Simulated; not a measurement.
# Soft modes of GeSe₂

GeSe₂ in the cubic space group Fm3̄m; a = 6.599 Å. Frequencies computed with PBE by linear response on a 4 × 4 × 4 mesh of wavevectors (a plane-wave cutoff of 420 eV and 12 × 12 × 12 k-points), at the computed lattice constants.

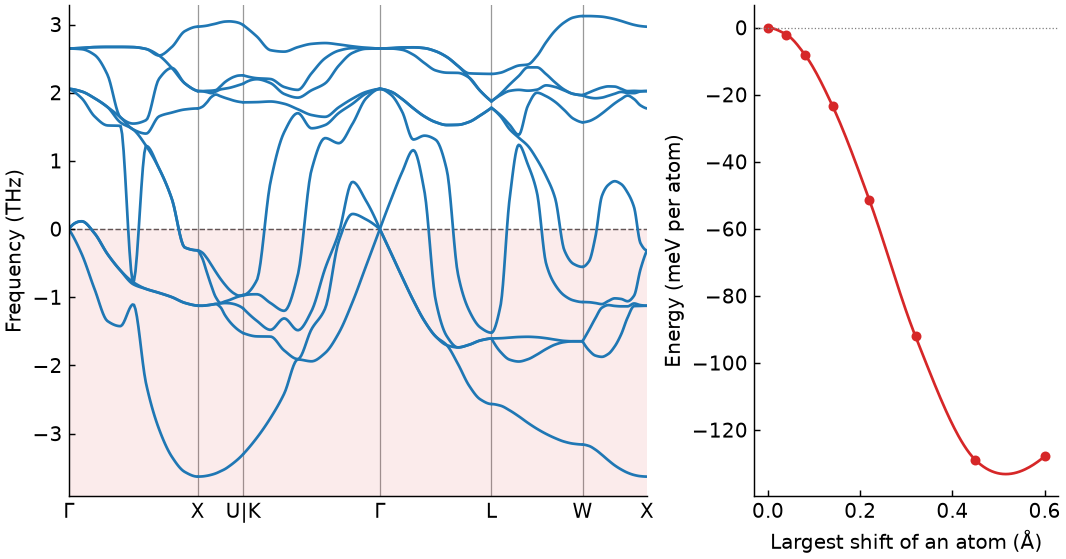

What lies below zero in the plot are imaginary frequencies. Five branches dip below zero; the softest mode has 3.63i THz, at X. In the harmonic approximation the energy therefore falls when the atoms are displaced along that mode, so this structure of GeSe₂ isn't a minimum of the energy with PBE. In it Se has 100 % of the kinetic energy. The right-hand panel shows the energy as the atoms are moved along this pattern in the fixed cell: it falls to −128.9 meV per atom at a shift of about 0.45 Å and then rises again, one side of a double well. Interpolated over the whole Brillouin zone, roughly 41 % of the modes are imaginary.

This is a hypothetical crystal: its structure was drawn up for calculations, not measured.

Cost of the run (DFPT phonons, PBE, GeSe2, 3 atoms, k-mesh 12×12×12, cutoff 420 eV, q-mesh 4×4×4): 16 min of wall time on 4 threads of Arm Neoverse V2, shared host.
